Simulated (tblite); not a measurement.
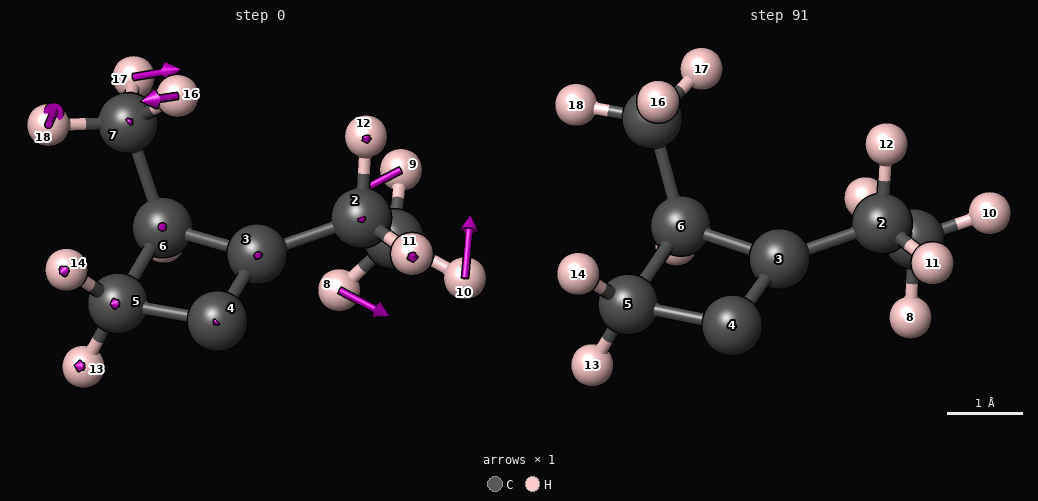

The structure of C$_{7}$H$_{11}$ (multiplicity 2) before (left) and after (right) a relaxation, at one scale. The purple arrows give the displacements, at their true length.

A ball-and-stick model, seen at a tilt.

Level of theory: GFN2-xTB geometry optimisation, gas phase (tblite). 

Question: Describe what moved and what it gained.

Answer: The atom that moves furthest after the best rigid fit is an H atom (0.92 Å). By element the largest moves are H 0.92 Å, C 0.14 Å. Among the contacts that change: C–C 1.487 → 1.552 Å, C–C 1.476 → 1.535 Å, C–C 1.469 → 1.504 Å, C–C 1.500 → 1.530 Å. Bond angles that change, for instance: C–C–C 132.1° → 139.1°, C–C–H 118.6° → 112.2°, C–C–C 92.0° → 98.2°. Among other motions, torsion angles change about C–C by about 50°, C–C by about 40°. After 91 geometry steps the energy has fallen by 16.2 kcal/mol.

Run time: the GFN2-xTB geometry optimisation behind this (18 atoms in its input) took 0.34 s (wall time) on one thread of AMD EPYC 9R45, with a peak memory of 0.18 GiB. The host was shared with other jobs.
